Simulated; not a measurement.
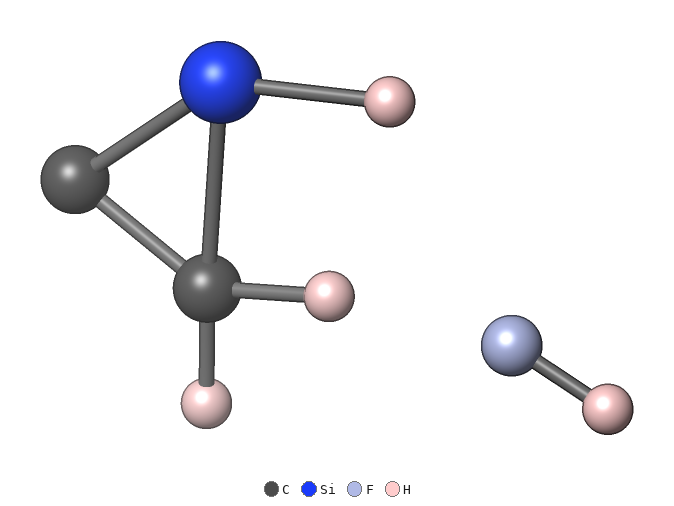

Charge +1, singlet. The computed structure is the end point of a PBE-D4/def2-SVP optimisation. No frequency run is at hand to confirm it as a minimum.

Identify the structure.

It has 8 atoms: 2 carbon, 4 hydrogen, 1 fluorine and 1 silicon (C2H4FSi(+)). Judged by distances it falls into 2 fragments: C2H3Si, HF.

Time and hardware: the calculation behind this (8 atoms in its input) took 37 s (wall time) on 2 threads of AMD EPYC 7B13. The host was shared with other jobs. The program was a development build.
